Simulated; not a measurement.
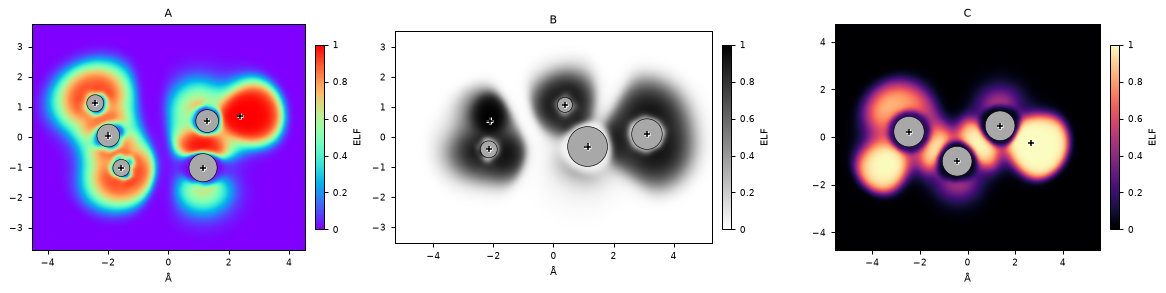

The ELF of 3 systems, each on a plane through atoms (crosses mark nuclei in the plane; grey discs cover the cores).

All numbers below come from RKS PBE0-D4/def2-TZVPP.

System 1: Cl3FSi···H2O, the plane of atoms Cl5, Si1 and F7. The product side of a reaction path; geometry: PBE0-D4/def2-TZVP; a saddle point, not a minimum.

```yaml
atoms:
  - { symbol: Si, position_ang: [-1.0565, -0.0217, -0.6533] }
  - { symbol: O, position_ang: [1.5490, 0.0353, 1.3566] }
  - { symbol: Cl, position_ang: [0.0172, -1.6361, -1.2115] }
  - { symbol: Cl, position_ang: [-1.8276, -0.2301, 1.1883] }
  - { symbol: Cl, position_ang: [-2.5471, 0.2711, -1.9871] }
  - { symbol: H, position_ang: [1.7656, 0.8852, 0.9655] }
  - { symbol: F, position_ang: [-0.1362, 1.2601, -0.7134] }
  - { symbol: H, position_ang: [2.2355, -0.5638, 1.0549] }
```

System 2: CH5B···CO2, the plane of atoms B1, C2 and H10. The reactant side of a reaction path; geometry: PBE0-D4/def2-TZVP; a saddle point, not a minimum.

```xyz
10

B    -1.1513   -0.2349   -0.4604
C     0.1563   -1.0723   -0.4228
H    -1.9739   -0.3472    0.4025
H    -1.4133    0.4470   -1.4092
O    -0.1032    1.9160    0.8064
C     1.0098    1.7521    1.0831
O     2.1194    1.5893    1.3591
H     0.4993   -1.3645    0.5722
H     0.9878   -0.6724   -1.0071
H    -0.1307   -2.0132   -0.9239
```

System 3: AsH7Si2···H2, the plane of atoms Si1, Si5 and H9. The product side of a reaction path; geometry: PBE0-D4/def2-TZVP; a saddle point, not a minimum.

```yaml
atoms:
  - { symbol: Si, position_ang: [-1.0429, -0.7173, -0.1637] }
  - { symbol: H, position_ang: [2.8007, 0.4980, 2.1874] }
  - { symbol: H, position_ang: [-2.1202, -1.0351, -1.1408] }
  - { symbol: H, position_ang: [-1.3785, -1.3756, 1.1289] }
  - { symbol: Si, position_ang: [-0.8927, 1.5947, 0.1438] }
  - { symbol: H, position_ang: [2.6819, 0.0019, 1.6417] }
  - { symbol: As, position_ang: [1.0730, -1.5421, -0.8469] }
  - { symbol: H, position_ang: [0.1398, 1.9042, 1.1683] }
  - { symbol: H, position_ang: [-2.1966, 2.1571, 0.5877] }
  - { symbol: H, position_ang: [-0.5033, 2.2462, -1.1361] }
  - { symbol: H, position_ang: [0.9530, -0.8815, -2.2133] }
  - { symbol: H, position_ang: [0.4858, -2.8506, -1.3569] }
```

### Which map belongs to which system?

Panel A is system 2, CH5B···CO2: the plane holds B, C, O and H. B1···O5 (2.71 Å): the ELF is about 0.05 at the midpoint. Panel B is system 1, Cl3FSi···H2O: the plane holds Si, O, Cl, H and F. Si1···O2 (3.29 Å): the ELF dips to about 0 between them: a non-bonded, intermolecular contact. Panel C is system 3, AsH7Si2···H2: the plane holds Si, As and H. Si–Si (2.34 Å): the ELF peaks at about 1 between the atoms: localised, covalent bonding.

Cost: 3 timed runs behind this (PBE0-D4/def2-TZVPP; inputs of 8 to 12 atoms) needed 2.2 to 4.6 s of wall time each, on 4 to 8 threads of Arm Neoverse V1 or Intel Xeon at 2.5 GHz. Launch command of the longest: `dft run in.yaml --threads 8 --pin off --events-out ev --progress --plain --max-ram 19148MiB`. The hosts were shared, and the program was a development build.
